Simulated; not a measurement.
**CH₃AlInN: density, localisation and related maps**

```xyz
7

C     1.5127    0.4390    1.4480
Al   -0.2572    0.8445    0.5749
In    1.2002   -1.3217   -0.8742
N     2.5456   -0.0755    1.6288
H     0.3518    0.9381   -0.9692
H    -1.2223    1.9515    1.1472
H    -0.7342   -0.7433    0.4517
```

Geometry: B3LYP-D3(BJ)/def2-SVP; core potentials replace the inner electrons of In.

All numbers below come from isolated molecule in a Gaussian basis; Kohn-Sham density functional theory, functional PBE0.

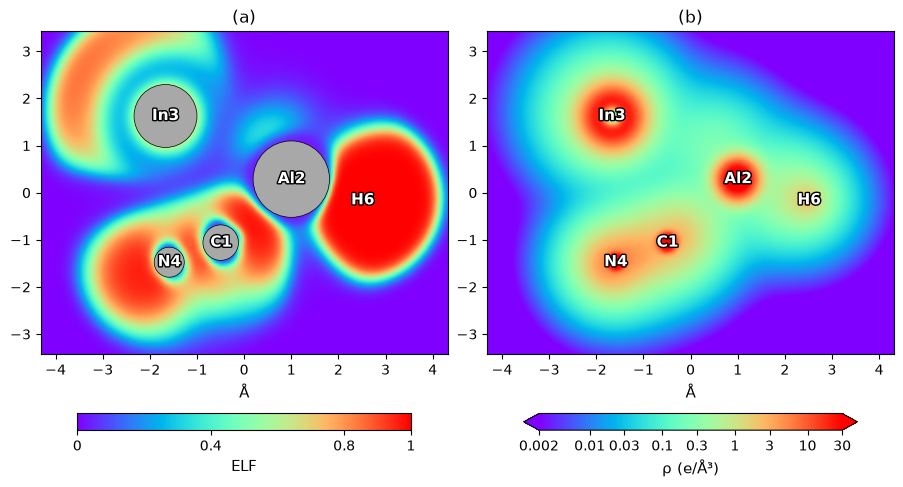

Figure 1. (a) electron localisation function; (b) electron density on the plane of atoms Al2, C1 and N4. Grey discs cover the atomic cores in the ELF map.

What does the map show?

Answer.
- The plane passes through C, Al, In, N and H nuclei.
- C–N (1.17 Å): ρ is about 3.7 e/Å³ halfway; the ELF peaks at about 0.90 between the atoms; a multiple bond.
- C–Al (2.01 Å): ρ at the midpoint is about 0.57 e/Å³; the ELF peaks at about 0.95 between the atoms; a polar covalent bond.
- Al–H (1.58 Å): the density is about 0.56 e/Å³ at the midpoint; the ELF climbs to about 1 towards the hydrogen.
- The ELF also peaks beside N4, away from the bonds: lone-pair regions.

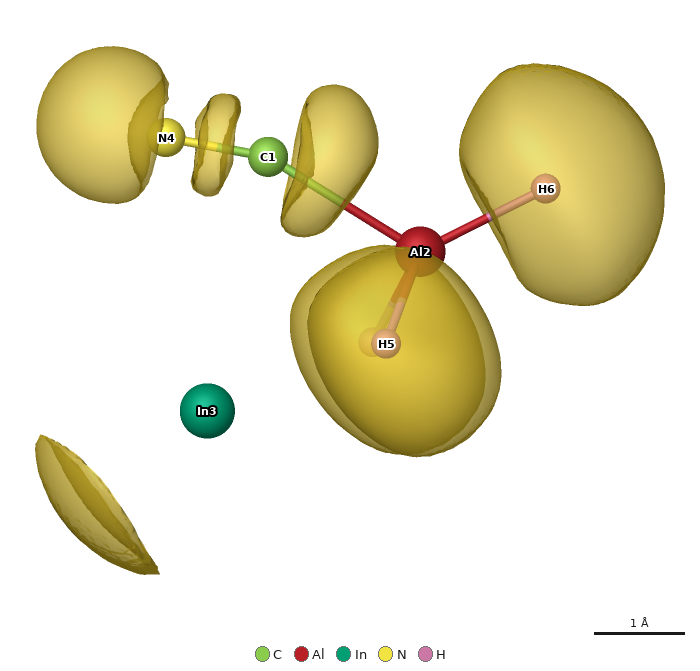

Figure 2. Isosurface of the ELF at 0.8 (yellow), seen across its widest extent. Core shells and regions of very low density are left out.

Identify the bonds, lone pairs and shells in this picture.

Answer. The ELF exceeds this value in one region between bonded C–N atoms (shared pairs), three regions around hydrogen nuclei, one region on C in which the atom's valence shell and bonds are merged, one lobe on In, pointing away from the bonds (lone pairs) and one lobe on N, pointing away from the bonds (lone pairs).


In3···H7 (2.42 Å): the ELF dips to about 0.15 between them.

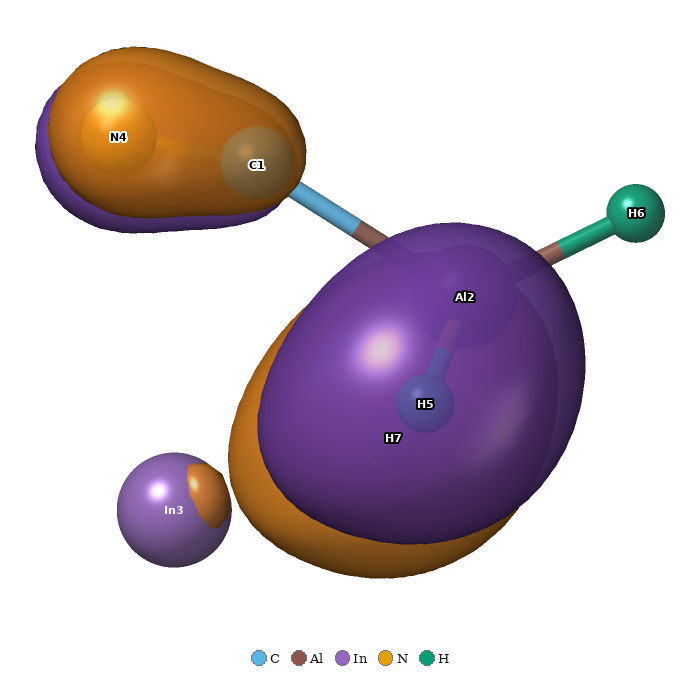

Figure 3. The HOMO−1 at ±0.1 Å⁻³ᐟ² (orange and purple are the two phases), seen across its widest extent.

Describe this orbital and give its energy.

Answer. It lies mainly on H7 (about 25 %), H5 (about 25 %), Al2 (about 25 %), In3 (about 10 %) and N4 (about 10 %). Its energy is −8.38 eV.

Run time: the run behind this (7 atoms in its input) took 27 s of wall time on one thread of Intel Xeon at 2.5 GHz (Skylake/Cascade Lake). The command was `dft run input.yaml --threads 1 --pin off --max-ram 2610MiB --events-out events.jsonl --progress --plain --runs-dir runs`. The host was shared with other jobs. The program was a development build.
